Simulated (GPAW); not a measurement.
# AlPt: crystal density minus free atoms

AlPt (space group Pm3̄m, No. 221); a = 3.094 Å. The map shows the electron density less that of free, spherical, neutral atoms set at the same places, in a plane through a Pt atom and its nearest Al neighbour. It comes from a PBE density from GPAW (a 450 eV cutoff and 8 × 8 × 8 k-points). The geometry is the one relaxed with PBE. Green marks more electrons than in the free atoms, pink fewer; grey discs hide the 0.65 Å about each nucleus in or near the plane. Values under −0.09 e/Å³, found near nuclei, share the last colour.

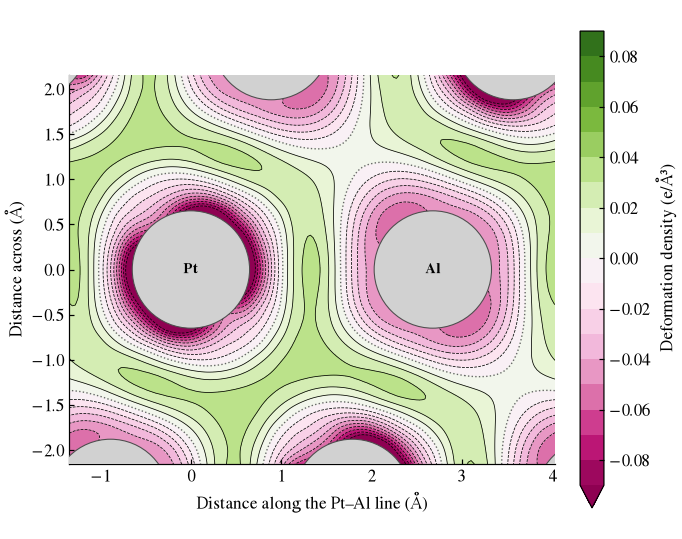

Pt and Al are 2.68 Å apart, and the deformation density between them is highest about halfway, at 0.040 e/Å³. There is no strong ridge between the nuclei, as is usual for metals, whose bonding electrons are spread over the whole crystal.

Unless a measurement is named, the values are calculated.

Cost of the run (GPAW, SCF and density, PBE, AlPt, 2 atoms, k-mesh 8×8×8, cutoff 450 eV): 19 s of wall time on 1 thread of Intel Xeon at 2.80GHz (Skylake/Cascade Lake), shared host.
